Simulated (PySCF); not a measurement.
## NMR shielding calculation, with input and output: C3H11F2NO2Si2

The run: NMR shielding calculation of C3H11F2NO2Si2. Method and program: GIAO PBE0/6-31G* NMR shielding, non-relativistic, gas phase (PySCF 2.14.0).

The geometry comes from this level: GFN2-xTB. Figures and captions count atoms from 1; the log counts them from 0 in places.

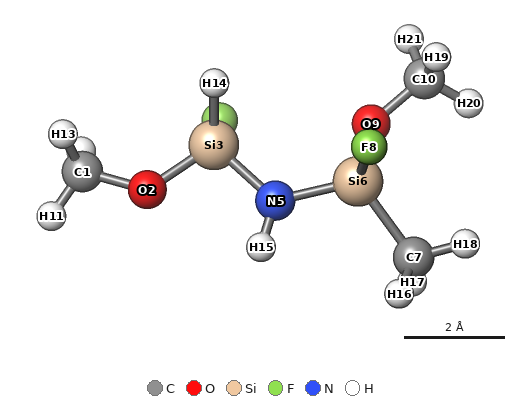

The input geometry (ball-and-stick view, seen at a tilt; atoms are numbered from 1 in the order of the input).

Input:
```
{"job": {"xc": "PBE0", "basis": "6-31G*", "kind": "nmr", "pop": false}, "charge": 0, "multiplicity": 1}
C      4.185698    -0.232749     0.575638
O      2.885442    -0.594231     0.210814
Si     1.582013     0.356284     0.195266
F      1.428596     1.033718     1.651250
N      0.323671    -0.761384    -0.109712
Si    -1.311354    -0.348378    -0.408039
C     -2.483640    -1.816809    -0.215238
F     -1.460011     0.166259    -1.946667
O     -1.571495     0.939658     0.522283
C     -2.605585     1.887401     0.469350
H      4.775760    -1.145238     0.662873
H      4.190073     0.296548     1.529781
H      4.628857     0.412657    -0.185577
H      1.643871     1.490205    -0.705029
H      0.584455    -1.725460    -0.213136
H     -2.192693    -2.642261    -0.856382
H     -2.503635    -2.181836     0.806374
H     -3.497445    -1.537347    -0.486764
H     -2.795806     2.200362    -0.558521
H     -3.523982     1.472649     0.890889
H     -2.291710     2.746895     1.061339
```

The first line tells a small driver script what to run in PySCF; the rest is the geometry in Å.

Hardware: 1 CPU thread, shared host.

Launch command:
```bash
OMP_NUM_THREADS=1 python <driver script> task.json out
```

What the program printed:
```
coarse grid: 18736 points
cycle   1  E = -1104.0626859752  dE =  1.199e+00  |g| = 1.150e+00  |ddm| = 4.109e+00
cycle   2  E = -1103.8449487765  dE =  2.177e-01  |g| = 1.603e+00  |ddm| = 2.125e+00
cycle   3  E = -1104.3038294554  dE = -4.589e-01  |g| = 1.166e-01  |ddm| = 1.298e+00
cycle   4  E = -1104.3062261293  dE = -2.397e-03  |g| = 4.936e-02  |ddm| = 1.158e-01
cycle   5  E = -1104.3067244822  dE = -4.984e-04  |g| = 1.067e-02  |ddm| = 4.081e-02
cycle   6  E = -1104.3067465207  dE = -2.204e-05  |g| = 3.373e-03  |ddm| = 1.035e-02
cycle   7  E = -1104.3067490555  dE = -2.535e-06  |g| = 3.423e-04  |ddm| = 2.712e-03
final grid: 173184 points
cycle   8  E = -1104.2314053138  dE = -1.839e-05  |g| = 1.189e-02  |ddm| = 1.906e-02
cycle   9  E = -1104.2313829578  dE =  2.236e-05  |g| = 1.614e-02  |ddm| = 1.877e-02
cycle  10  E = -1104.2314354737  dE = -5.252e-05  |g| = 1.499e-03  |ddm| = 1.101e-02
cycle  11  E = -1104.2314359691  dE = -4.953e-07  |g| = 9.497e-05  |ddm| = 1.245e-03
cycle  12  E = -1104.2314359706  dE = -1.472e-09  |g| = 5.874e-05  |ddm| = 1.298e-04
cycle  13  E = -1104.2314359711  dE = -5.566e-10  |g| = 1.978e-05  |ddm| = 5.619e-05
```

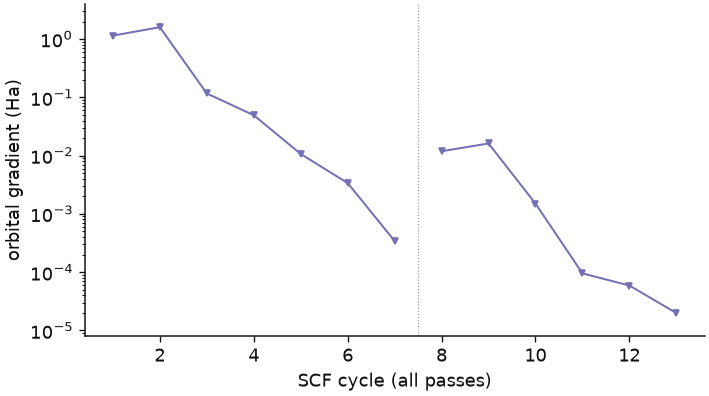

Convergence of the self-consistent field: orbital gradient against the SCF cycle. The dotted line marks the change from a coarse to the final integration grid. The first 7 cycles use a coarse grid, the final grid takes over at cycle 8, and the field converges after 13 cycles in all.

```
converged SCF energy = -1104.2314359711

GIAO shielding tensors (ppm)
atom      isotropic    diamagn.    paramagn.     s11        s22        s33       span
  0 C      147.222     239.122     -91.899    121.668    126.245    193.755     72.087
  1 O      310.685     397.491     -86.806    249.214    327.679    355.162    105.948
  2 Si     443.415     883.147    -439.732    424.237    442.972    463.034     38.796
  3 F      315.665     472.709    -157.044    275.151    286.650    385.193    110.042
  4 N      216.411     328.468    -112.057    187.124    200.481    261.628     74.505
  5 Si     437.304     883.651    -446.347    411.260    441.126    459.526     48.266
  6 C      199.664     253.016     -53.352    193.002    198.907    207.082     14.080
  7 F      320.367     472.279    -151.912    287.349    292.537    381.215     93.866
  8 O      305.790     398.686     -92.896    256.344    323.040    337.985     81.642
  9 C      146.409     241.323     -94.914    120.367    125.015    193.844     73.477
 10 H       28.700      27.201       1.499     24.209     26.638     35.252     11.043
 11 H       28.488      26.705       1.783     23.471     27.007     34.986     11.515
 12 H       28.618      26.710       1.908     24.097     26.366     35.392     11.295
 13 H       27.107      32.905      -5.798     23.148     25.675     32.498      9.350
 14 H       31.488      33.757      -2.269     23.795     30.965     39.706     15.911
 15 H       32.512      30.737       1.774     27.954     30.411     39.170     11.216
 16 H       32.507      31.325       1.181     28.071     30.258     39.190     11.119
 17 H       32.335      29.211       3.124     27.558     30.011     39.437     11.879
 18 H       28.427      28.308       0.119     23.720     26.484     35.078     11.358
 19 H       28.635      27.911       0.725     23.860     26.582     35.463     11.603
 20 H       28.527      28.650      -0.122     23.757     26.673     35.152     11.395
```

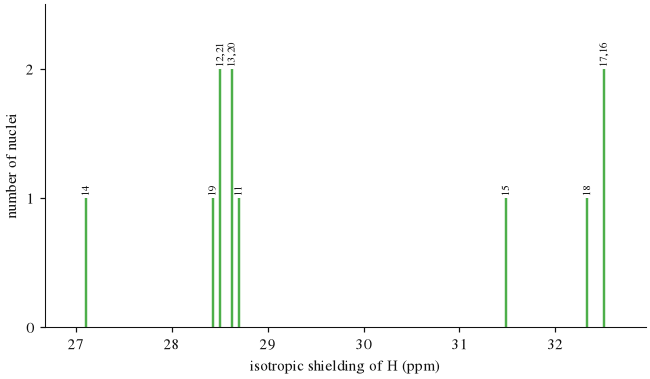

Isotropic shieldings of the hydrogen nuclei in this fixed geometry, labelled by atom number; shielding grows to the right, so chemical shift grows to the left. The least shielded is H14 (27.1 ppm), the most shielded H16 (32.5 ppm).

Results in brief:

| quantity | value |
| --- | --- |
| outcome | converged |
| total energy | −1104.231436 hartree |
| HOMO | −7.75 eV |
| LUMO | 1.74 eV |
| dipole moment | 0.98 D |
| isotropic shielding, C | 146.4 to 199.7 ppm |
| isotropic shielding, O | 305.8 to 310.7 ppm |
| isotropic shielding, Si | 437.3 to 443.4 ppm |
| isotropic shielding, F | 315.7 to 320.4 ppm |
| isotropic shielding, N | 216.4 ppm |
| wall time | 29 s |
| peak memory | 0.91 GiB |

Hardware: one thread of Arm Neoverse V1. The machine was shared with other jobs.
